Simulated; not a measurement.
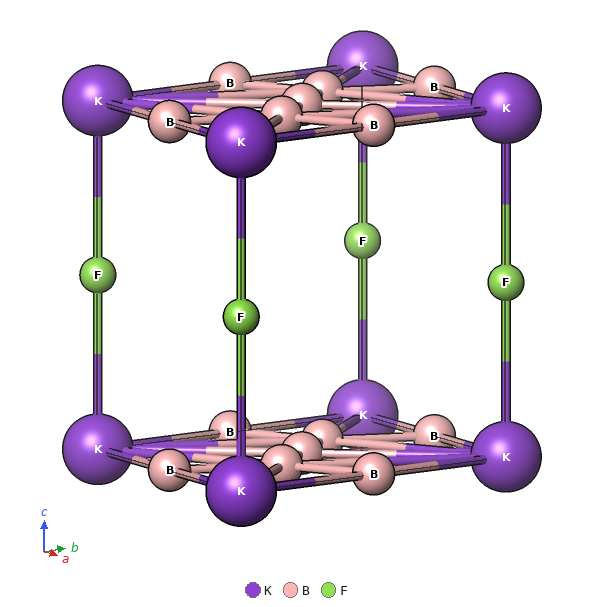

Crystal structure, ball-and-stick style, seen slightly off an axis. The wireframe shows the conventional unit cell. Cell: a = 5.59 Å, b = 5.59 Å, c = 4.73 Å, α = 90.00°, β = 90.00°, γ = 120.00°.

The initial geometry was a random cell made by a generator, so it need not be a real form of the compound. Earlier steps of the study may have refined or changed the cell and positions. The program was used for an electronic-structure calculation on it.

Question: What structure is drawn here?

Answer: Formula: KB5F. Space group: P6/mmm (No. 191). Lattice: primitive hexagonal. In the cell are 1 K, 5 B, 1 F, which makes 1 formula unit. K is linked to twelve B and two F (about 2.8 to 3.2 Å to B, 2.4 Å to F). F is linked to two K in a linear arrangement at about 2.4 Å. B takes two kinds of site: 3f with two K and two B in a distorted square planar arrangement (about 2.8 Å to K, 1.6 Å to B); 2c with three K and three B (about 3.2 Å to K, 1.6 Å to B). With all bonds counted the structure is a three-dimensional framework. Leaving out the bonds to K, what remains is B layers parallel to (001).

The numbers come from DFT PBE, scalar-relativistic, plane waves, PAW, using a kinetic-energy cutoff of 420 eV, Brillouin-zone sampling on a 12×12×8 mesh, Gaussian smearing of 0.1 eV, no spin polarisation.

Question: What is the electronic character?

Answer: A metal: bands cross the Fermi level.

Question: What net charge does each kind of atom have (Bader)?

Answer: K +0.79 e; B -0.52 to +0.80 e; F -0.84 e.

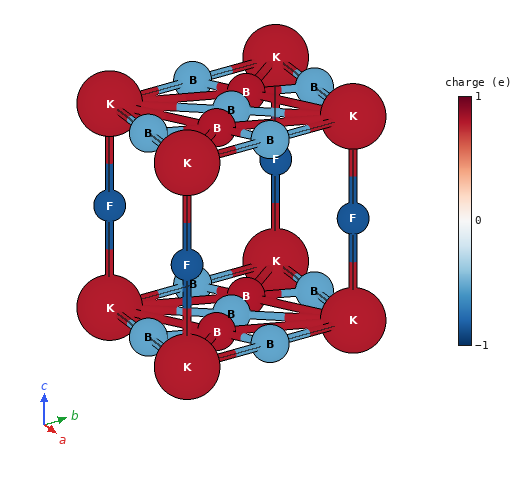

The atoms coloured by those charges. The run's cell of 7 atoms is drawn.

Question: Does this geometry sit at a stationary point of the energy?

Answer: Yes. All forces vanish to within 0.01 eV/Å. The pressure is 0.0 GPa, close to zero.

The PBE single point behind this (7 atoms in its input) took 2.4 min (wall time) on one thread of Arm Neoverse V1, with a peak memory of 0.67 GiB. The command was `dft run input.yaml --threads 1 --pin off --max-ram 2048MiB --backend cpu --events-out ev --progress --plain --runs-dir out`. The host was shared with other jobs. The program was a development build.
